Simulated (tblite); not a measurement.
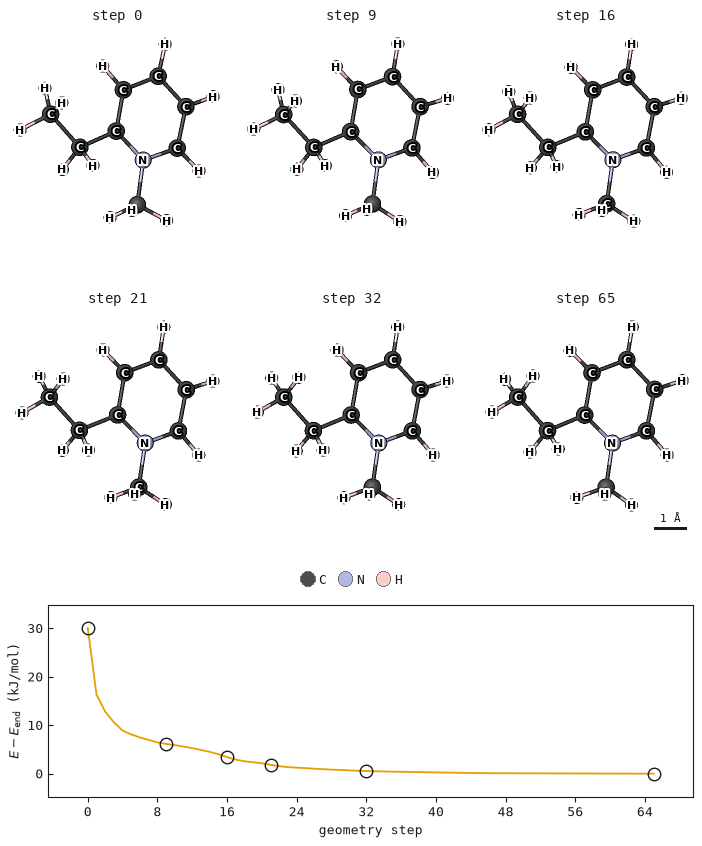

Frames of a relaxation of C8H12N (charge +1), marked on the history of the run. The picture is a ball-and-stick view, seen at a tilt.

Level of theory: GFN2-xTB geometry optimisation, gas phase (tblite 0.8.0). 

Describe the path.

Answer. The energy falls by 30.0 kJ/mol in 65 geometry steps. An H atom moves most after the best rigid fit: 0.45 Å. By element the largest moves are H 0.45 Å, C 0.05 Å, N 0.04 Å. Among the contacts that change: C–H 1.134 → 1.091 Å, C–H 1.117 → 1.086 Å, C–C 1.368 → 1.392 Å, C–C 1.504 → 1.525 Å. Among the angles between lasting bonds that change: H–C–H 113.1° → 108.6°, C–C–H 116.8° → 121.1°, C–C–H 124.6° → 120.5°. Among other motions, torsion angles change about C–C by about 25°. From step 0 to 9: an H atom moves most (0.08 Å), energy −23.9 kJ/mol. From step 9 to 16: an H atom moves most (0.14 Å), energy −2.72 kJ/mol. From step 16 to 21: an H atom moves most (0.10 Å), energy −1.59 kJ/mol. From step 21 to 32: an H atom moves most (0.12 Å), energy −1.29 kJ/mol. From step 32 to 65: H atoms move most (0.08 Å), energy −0.55 kJ/mol.
